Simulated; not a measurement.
# Be(0001) + 1 ML S (top) / vacuum / Be(0001) under bias

How does Be(0001) + 1 ML S (top) / vacuum / Be(0001) conduct as the bias rises, and where does the voltage fall?

Method: plane-wave DFT, PBE, PAW files; relaxation of a short slab with its outermost layers held, in the first sound run; inputs show where later runs differ.

## Step 1: Set-up

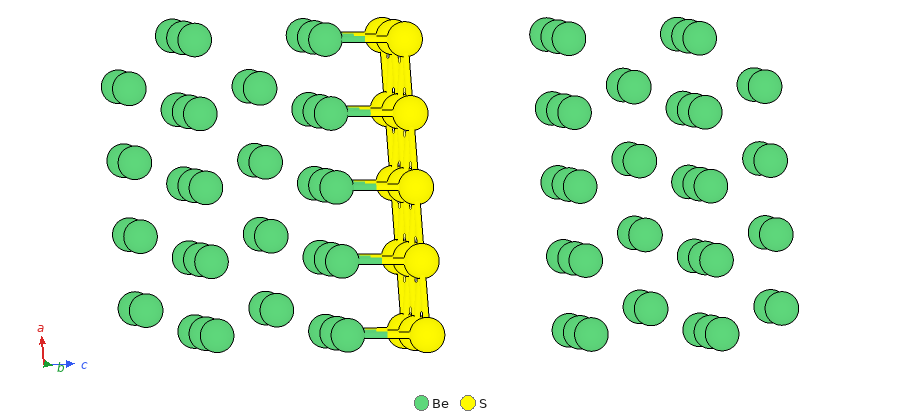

Start, viewed from the side, with the c axis across the page; beryllium green, sulfur yellow. 4×2×1 cells are drawn. Some periodic images of atoms are drawn too.

The cell holds 9 atoms: 8 Be and 1 S. Its edges and angles: a = 2.287 Å, b = 2.287 Å, c = 32.423 Å, α = 90.0°, β = 90.0°, γ = 120.0°. It derives from Be. Vacuum lies along c.

## Step 2: Relaxing the junction's middle

The distances at the junction aren't known in advance. A short slab of four layers a side finds them cheaply; its lowest layers are held, and so are the top ones, which fixes the distance between the electrodes.

input.yaml reads:

```yaml
crystal:
  lattice:
    - [2.2866, 0.0, 0.0]
    - [-1.1433, 1.9802536883, 0.0]
    - [0.0, 0.0, 32.4232]
  atoms:
    - { symbol: Be, position: [0.3333333333, 0.6666666667, 0.1850526783] }
    - { symbol: Be, position: [0.0, 0.0, 0.2403109502] }
    - { symbol: Be, position: [0.3333333333, 0.6666666667, 0.295569222] }
    - { symbol: Be, position: [0.0, 0.0, 0.3508274939] }
    - { symbol: S, position: [0.0, 0.0, 0.4178566582] }
    - { symbol: Be, position: [0.0, 0.0, 0.5566461669] }
    - { symbol: Be, position: [0.3333333333, 0.6666666667, 0.6119044388] }
    - { symbol: Be, position: [0.0, 0.0, 0.6671627107] }
    - { symbol: Be, position: [0.3333333333, 0.6666666667, 0.7224209825] }
kpoints:
  mp_grid: { grid: [13, 13, 1] }
hamiltonian:
  xc: pbe
scf:
  occupations: { method: fermi_dirac, width: 0.1 }
relax:
  f_tol: 0.03
  max_steps: 80
  constraints: [{ sites: [0, 1, 8, 7] }]
output:
  write_potential: true
  write_density: true
  volumetric_format: npy
```

Command:

```bash
$ dft run input.yaml --threads 8 --pin off --max-ram 14336MiB --backend cpu --events-out ev --progress --plain --runs-dir out
```

Numbers of over 12 decimals in the logs are rounded to 6 here.

Output:

```text
Engine: dft, aarch64-unknown-linux-gnu
Pseudopotentials: kind: paw
Pseudopotential: Be, paw, valence charge 2, recommended cutoff 420 eV (normal), Be.paw
Pseudopotential: S, paw, valence charge 6, recommended cutoff 420 eV (normal), S.paw
Functional definition: PBE
  parameter kappa = 0.804
  parameter beta = 0.066725
  exchange = pbe_x(kappa = kappa, mu = beta*pi^2/3)
  correlation = pbe_c(beta = beta)
Crystal: 9 atoms, lattice volume = 146.814 Å³
Basis set: ecut = 420 eV, 2857 PW (Γ), exchange–correlation on 32×32×450 points (8 copies of the dense FFT grid, shifted against one another)
Bands: 20, of which v1, the nominal top of the filled ones, is band 11 counted from 1 (10 counted from 0)
Symmetry: 6 space group operations
Space group: P3m1 (ITA 156), of the structure as read, at distance tolerance 5.3e-5 Å
k-points: 21 of 169 (time reversal used)
Non-local potential: Be, projectors of the file, l = 0: 2, l = 1: 2, l = 2: 1
Non-local potential: S, projectors of the file, l = 0: 2, l = 1: 2, l = 2: 2
PAW form: soft (Blöchl's): semilocal exchange-correlation on the pseudo side does not see the compensation charge
PAW one-centre angular grid: Be, 110 points (default); XC on 64 Gauss nodes
PAW one-centre angular grid: S, 110 points (default); XC on 64 Gauss nodes
Initial density: superposition of atomic densities (neutral atoms: chi_scale 0, normalization atom), corrected by the library's trained network
Initial wavefunctions: pseudopotential atomic-orbital guess
Functional: x = pbe(κ = 0.804, μ = 0.219515), c = pbe(β = 0.066725)
SCF iter   1: F=—  HF=-1641.035223 eV  |F-HF|=—  |Δ(HF+E_count)|=         —  Δρ=8.27e-3  dr2=2.94e0  ethr=1.77e-3  ⟨swp⟩=11.1  Hψ=3855  notcnv=0  defer=19
preconditioner: auto → LDOS  [metal: Δε(μ)=0.018 eV  Ē_g=8.996 eV  σ=0.100 eV  W_gap=0.04  n_scr=20 (ndim 8)  ℏωp=14.2 eV  f_vac=0.343  D(μ)=3.13/eV (n_scr^D=20)  β→1.0]
SCF iter   2: F=—  HF=-1640.969364 eV  |F-HF|=—  |Δ(HF+E_count)|=   6.59e-2  Δρ=2.68e-3  dr2=1.58e-1  ethr=1.77e-3  ⟨swp⟩=1.7  Hψ=647  notcnv=0  defer=23
SCF iter   3: F=—  HF=-1640.964695 eV  |F-HF|=—  |Δ(HF+E_count)|=   4.67e-3  Δρ=1.55e-3  dr2=2.65e-2  ethr=7.16e-4  ⟨swp⟩=1.8  Hψ=465  notcnv=0  defer=30
SCF iter   4: F=—  HF=-1640.961800 eV  |F-HF|=—  |Δ(HF+E_count)|=   2.89e-3  Δρ=4.45e-4  dr2=5.48e-3  ethr=1.20e-4  ⟨swp⟩=1.6  Hψ=457  notcnv=0  defer=30
SCF iter   5: F=—  HF=-1640.961665 eV  |F-HF|=—  |Δ(HF+E_count)|=   1.36e-4  Δρ=1.46e-4  dr2=4.12e-4  ethr=2.49e-5  ⟨swp⟩=1.1  Hψ=430  notcnv=0  defer=30
SCF iter   6: F=—  HF=-1640.961643 eV  |F-HF|=—  |Δ(HF+E_count)|=   2.16e-5  Δρ=5.54e-5  dr2=2.32e-5  ethr=1.87e-6  ⟨swp⟩=2.2  Hψ=582  notcnv=0  defer=30
SCF iter   7: F=-1640.961637 eV  HF=-1640.961641 eV  |F-HF|=3.99e-6  |Δ(HF+E_count)|=   2.31e-6  Δρ=2.58e-5  dr2=4.59e-6  ethr=1.02e-7  ⟨swp⟩=13.1  Hψ=3338  notcnv=0
SCF 1 converged in 7 iterations: F = -1640.961637 eV  dr2 = 4.59e-6
  greatest PAW one-centre occupation: 0.892 electrons in one spin orbital (limit 2), on the S atom at site 4 (counted from 0), in its partial waves of l = 0
relax step   1: F+E_penalty+E_count = -1640.96163663 eV  Δ(F+E_penalty+E_count) = +0.000e0 eV  max|allowed force component| = 2.072e-1 eV/Å  Δτ_max = 0.0000 Å  (7 SCF iters, dr2 threshold 2.25e-5 eV, accepted)
Initial density: handed on by an earlier stage of this run
Initial wavefunctions: those handed on with the density
iter 1 solved again at ethr=5.08e-4 eV; its pass at ethr=3.10e-3 eV (dr2=1.12e-1 eV) is discarded
SCF iter   1: F=—  HF=-1640.978888 eV  |F-HF|=—  |Δ(HF+E_count)|=         —  Δρ=2.11e-3  dr2=1.06e-1  ethr=5.08e-4  ⟨swp⟩=2.0  Hψ=1882  notcnv=0  defer=37
preconditioner: auto → LDOS  [metal: Δε(μ)=0.089 eV  Ē_g=9.062 eV  σ=0.100 eV  W_gap=0.22  n_scr=20 (ndim 8)  ℏωp=14.2 eV  f_vac=0.338  D(μ)=2.47/eV (n_scr^D=18)  β→1.0]
SCF iter   2: F=—  HF=-1640.975339 eV  |F-HF|=—  |Δ(HF+E_count)|=   3.55e-3  Δρ=8.95e-4  dr2=1.27e-2  ethr=4.83e-4  ⟨swp⟩=2.0  Hψ=469  notcnv=0  defer=37
SCF iter   3: F=—  HF=-1640.974042 eV  |F-HF|=—  |Δ(HF+E_count)|=   1.30e-3  Δρ=1.76e-4  dr2=3.98e-4  ethr=5.79e-5  ⟨swp⟩=1.9  Hψ=520  notcnv=0  defer=37
SCF iter   4: F=—  HF=-1640.974071 eV  |F-HF|=—  |Δ(HF+E_count)|=   2.92e-5  Δρ=4.88e-5  dr2=2.32e-5  ethr=1.81e-6  ⟨swp⟩=1.9  Hψ=572  notcnv=0  defer=37
SCF iter   5: F=—  HF=-1640.974071 eV  |F-HF|=—  |Δ(HF+E_count)|=   2.70e-7  Δρ=2.18e-5  dr2=3.81e-6  ethr=1.22e-8  ⟨swp⟩=12.6  Hψ=3251  notcnv=0
SCF iter   6: F=-1640.974070 eV  HF=-1640.974071 eV  |F-HF|=3.52e-7  |Δ(HF+E_count)|=   2.37e-7  Δρ=8.05e-6  dr2=4.63e-7  ethr=1.22e-8  ⟨swp⟩=11.8  Hψ=3026  notcnv=0
SCF 2 converged in 6 iterations: F = -1640.974070 eV  dr2 = 4.63e-7
relax step   2: F+E_penalty+E_count = -1640.97407027 eV  Δ(F+E_penalty+E_count) = -1.243e-2 eV  max|allowed force component| = 1.440e-1 eV/Å  Δτ_max = 0.0562 Å  (6 SCF iters, dr2 threshold 2.68e-6 eV, accepted)
iter 1 solved again at ethr=7.76e-4 eV; its pass at ethr=3.10e-3 eV (dr2=1.71e-1 eV) is discarded
SCF iter   1: F=—  HF=-1640.990161 eV  |F-HF|=—  |Δ(HF+E_count)|=         —  Δρ=3.94e-3  dr2=1.60e-1  ethr=7.76e-4  ⟨swp⟩=1.8  Hψ=2200  notcnv=0  defer=36
preconditioner: auto → LDOS  [metal: Δε(μ)=0.031 eV  Ē_g=9.043 eV  σ=0.100 eV  W_gap=0.08  n_scr=20 (ndim 8)  ℏωp=14.2 eV  f_vac=0.338  D(μ)=2.45/eV (n_scr^D=16)  β→1.0]
SCF iter   2: F=—  HF=-1640.982246 eV  |F-HF|=—  |Δ(HF+E_count)|=   7.92e-3  Δρ=1.02e-3  dr2=1.99e-2  ethr=7.26e-4  ⟨swp⟩=1.8  Hψ=463  notcnv=0  defer=36
SCF iter   3: F=—  HF=-1640.980734 eV  |F-HF|=—  |Δ(HF+E_count)|=   1.51e-3  Δρ=3.60e-4  dr2=2.30e-3  ethr=9.03e-5  ⟨swp⟩=1.8  Hψ=546  notcnv=0  defer=36
SCF iter   4: F=—  HF=-1640.980609 eV  |F-HF|=—  |Δ(HF+E_count)|=   1.25e-4  Δρ=1.34e-4  dr2=3.40e-4  ethr=1.04e-5  ⟨swp⟩=2.1  Hψ=536  notcnv=0  defer=36
SCF iter   5: F=—  HF=-1640.980621 eV  |F-HF|=—  |Δ(HF+E_count)|=   1.16e-5  Δρ=3.84e-5  dr2=1.96e-5  ethr=1.55e-6  ⟨swp⟩=1.5  Hψ=475  notcnv=0  defer=36
SCF iter   6: F=—  HF=-1640.980621 eV  |F-HF|=—  |Δ(HF+E_count)|=   9.28e-8  Δρ=1.14e-5  dr2=1.76e-6  ethr=8.91e-8  ⟨swp⟩=2.1  Hψ=571  notcnv=0  defer=36
SCF iter   7: F=-1640.980621 eV  HF=-1640.980621 eV  |F-HF|=1.24e-7  |Δ(HF+E_count)|=   8.49e-8  Δρ=4.39e-6  dr2=1.62e-7  ethr=5.89e-9  ⟨swp⟩=11.6  Hψ=2968  notcnv=0
SCF 3 converged in 7 iterations: F = -1640.980621 eV  dr2 = 1.62e-7
relax step   3: F+E_penalty+E_count = -1640.98062068 eV  Δ(F+E_penalty+E_count) = -6.550e-3 eV  max|allowed force component| = 6.912e-2 eV/Å  Δτ_max = 0.0881 Å  (7 SCF iters, dr2 threshold 1.30e-6 eV, accepted)
[...]
relax step   4: F+E_penalty+E_count = -1640.98100003 eV  Δ(F+E_penalty+E_count) = -3.793e-4 eV  max|allowed force component| = 1.267e-2 eV/Å  Δτ_max = 0.0073 Å  (6 SCF iters, dr2 threshold 1.10e-6 eV, accepted)
iter 1 solved again at ethr=6.05e-10 eV; its pass at ethr=3.10e-3 eV (dr2=1.33e-7 eV) is discarded
SCF iter   1: F=—  HF=-1640.980990 eV  |F-HF|=—  |Δ(HF+E_count)|=         —  Δρ=4.74e-6  dr2=1.32e-7  ethr=6.05e-10  ⟨swp⟩=1.0  Hψ=1344  notcnv=0  defer=35
preconditioner: auto → LDOS  [metal: Δε(μ)=0.038 eV  Ē_g=9.057 eV  σ=0.100 eV  W_gap=0.09  n_scr=20 (ndim 8)  ℏωp=14.2 eV  f_vac=0.338  D(μ)=2.40/eV (n_scr^D=16)  β→1.0]
SCF iter   2: F=-1640.981000 eV  HF=-1640.981000 eV  |F-HF|=5.36e-8  |Δ(HF+E_count)|=   1.03e-5  Δρ=3.25e-6  dr2=7.18e-8  ethr=4.55e-10  ⟨swp⟩=9.7  Hψ=3051  notcnv=0
SCF 5 converged in 2 iterations: F = -1640.981000 eV  dr2 = 7.18e-8
relax step   5: F+E_penalty+E_count = -1640.98100015 eV  Δ(F+E_penalty+E_count) = -1.148e-7 eV  max|allowed force component| = 1.275e-2 eV/Å  Δτ_max = 0.0000 Å  (2 SCF iters, accepted)
NSCF: frozen V_eff on 21 k-points
the band table was solved once a step of the walk had ended and its energy, with any forces and stress, was formed, with the checks that follow a solve (3728 applications of the Hamiltonian). They found nothing against the state; the energy, forces and stress were not computed again (output.eigenvalues in the input reference)
WARN: The input density's exchange-correlation potential varies sharply where the density is thin. Do not read a vacuum level from v_tot or v_xc, or from such a field of the output density. On a cell that repeats whose density bears no net charge and no dipole along the vacuum's axis use v_es (v_loc + v_h of the components); under efield.dipole_correction with no amplitude use v_es + v_field, which holds any external [...]
SCF converged after 2 iterations
Free energy (F): -1640.981000 eV
Harris-Foulkes:  -1640.981000 eV  (|F-HF|=5.36e-8)
Internal energy: -1640.905462 eV  (E = F + TS)
E sigma→0 (E₀):  -1640.943231 eV
Entropy (-TS):   -0.075538 eV (-8.393 meV/atom)
Fermi energy:    2.020992 eV
--- Per-component energies (eV) ---
  E_band       = -70.574309
  E_kinetic    = 272.367994
  E_local      = -9659.674342  (includes V_loc(G=0)·N_el)
  E_nonlocal   = 65.922178
  E_hartree    = 4759.598265
  E_xc         = -253.789828
  E_vxc        = -251.951052  (∫ρ·V_xc dr)
  E_paw        = -1076.816823  (= ΣΔE_a)
  E_vpaw       = -16.448905  (= ΣTr[D̂ρ^β])
  E_aug_tail   = -0.000004  (compensation charges beyond the density's cutoff)
  E_ewald      = 4251.487098
  E_smearing   = -0.075538  (= −TS)
  E_closure    = -0.000000  (closes the sum)
  Σ components = -1640.981000   (vs F -1640.981000, Δ=0.00e0)
--- Forces (eV/Å), atoms counted from 1 ---
  atom   1  Be    -0.00000000    -0.00000000    -0.15737246
  atom   2  Be     0.00000000     0.00000000     0.18471391
  atom   3  Be    -0.00000000    -0.00000000    -0.00345988
  atom   4  Be     0.00000000     0.00000000     0.01275064
  atom   5  S     -0.00000000    -0.00000000    -0.01133563
  atom   6  Be     0.00000000     0.00000000     0.00354769
  atom   7  Be    -0.00000000    -0.00000000    -0.00054747
  atom   8  Be     0.00000000     0.00000000    -0.20388405
  atom   9  Be    -0.00000000    -0.00000000     0.17554346
  max |Σ_I F_I| component: 4.38e-5 eV/Å
--- Band table (eV; the first three rows and the last of 21) ---
  k-point 0: bands = [... 7 lower, -4.2658, -1.2652, -0.7265, -0.1449, 1.8240, 5.4089, 6.0577, 6.7956, ... 5 higher]
  k-point 1: bands = [... 7 lower, -4.0846, -1.0920, -0.5429, 0.0663, 1.9865, 5.5291, 6.1832, 6.9934, ... 5 higher]
  k-point 2: bands = [... 7 lower, -3.5462, -0.5828, -0.0043, 0.6981, 2.4497, 5.1373, 5.9533, 6.7385, ... 5 higher]
  k-point 20: bands = [... 7 lower, 1.1064, 1.6050, 2.0455, 2.0512, 2.2684, 2.4827, 2.6966, 3.0741, ... 5 higher]
--- Relaxed structure (5 steps of the walk, 5 accepted, 0 SCFs on fresh bases) ---
  F+E_penalty+E_count = -1640.98100015 eV   max|allowed force component| = 1.275e-2 eV/Å
  atoms:
    - { symbol: Be, position: [0.333333, 0.666667, 0.185053] }
    - { symbol: Be, position: [0.0, -2.375785896462145e-17, 0.240311] }
    - { symbol: Be, position: [0.333333, 0.666667, 0.295554] }
    - { symbol: Be, position: [-1.8087218881727716e-18, -2.3757858964621446e-17, 0.349104] }
    - { symbol: S, position: [-3.724293820350516e-18, -2.3757858964621442e-17, 0.414308] }
    - { symbol: Be, position: [-3.3131577183981432e-18, -2.375785896462144e-17, 0.553489] }
    - { symbol: Be, position: [0.333333, 0.666667, 0.610532] }
    - { symbol: Be, position: [0.0, -2.375785896462145e-17, 0.667163] }
    - { symbol: Be, position: [0.333333, 0.666667, 0.722421] }
```

Elapsed: 4.6 s, on 8 threads of Arm Neoverse V1, shared host; peak memory 0.49 GiB.

The steps of the relaxation:

```tsv
step	energy less that of the first step (eV)	largest force component (eV/Å)
1	0.0000	0.2072
2	-0.0124	0.1440
3	-0.0190	0.0691
4	-0.0194	0.0127
5	-0.0194	0.0128
```

Forces are held to the 6 operations that the run works with; a distortion that breaks them can't arise in this run.

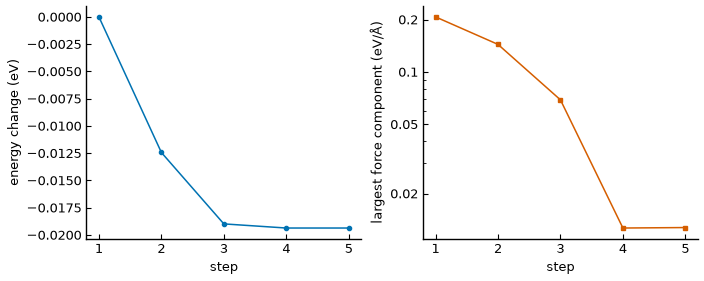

Energy and largest force along the relaxation.

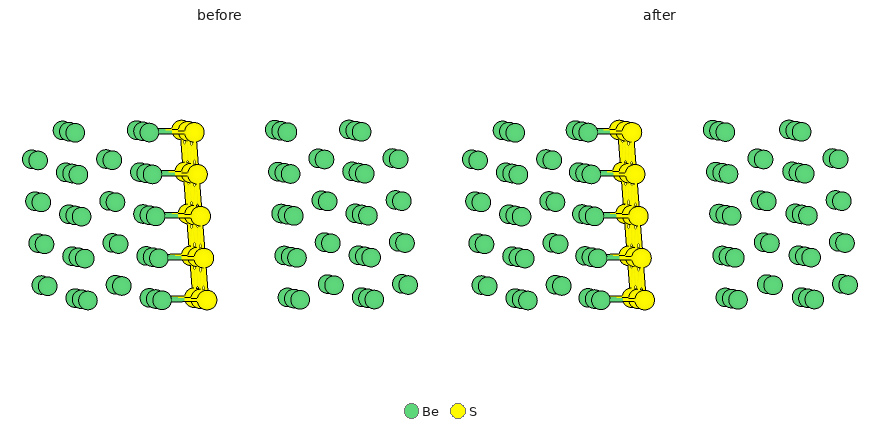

Before and after, at one scale.

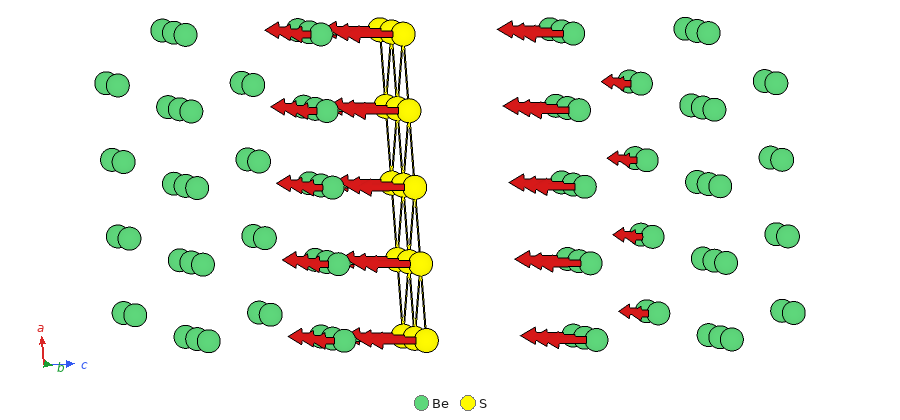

Displacements in the relaxation, exaggerated; the longest in the cell stands for 0.12 Å. 4×2×1 cells are drawn. Some periodic images of atoms are drawn too.

The atoms that moved most (Å):

```tsv
atom	dx	dy	dz	length
S5	0.000	0.000	-0.115	0.115
Be6	0.000	0.000	-0.102	0.102
Be4	0.000	0.000	-0.056	0.056
Be7	0.000	0.000	-0.044	0.044
```

This step gave:

```
free energy             : -1640.9810 eV
energy at zero smearing : -1640.9432 eV
Fermi energy            : 2.021 eV
```

The largest force component on a free atom ends at 0.013 eV/Å, under the tolerance of 0.03, after 5 steps.

(Part 1 of 2 ends here.)

[Logs are printed without paths, hosts, clocks, repeated set-up lines and the standing remarks that a program may print on its own settings, such as how far it seeks lower states.]

[Hosts, paths, dates, database ids (printed as entryN), source tags and the programs' standing remarks are cut or masked in the printed files.]
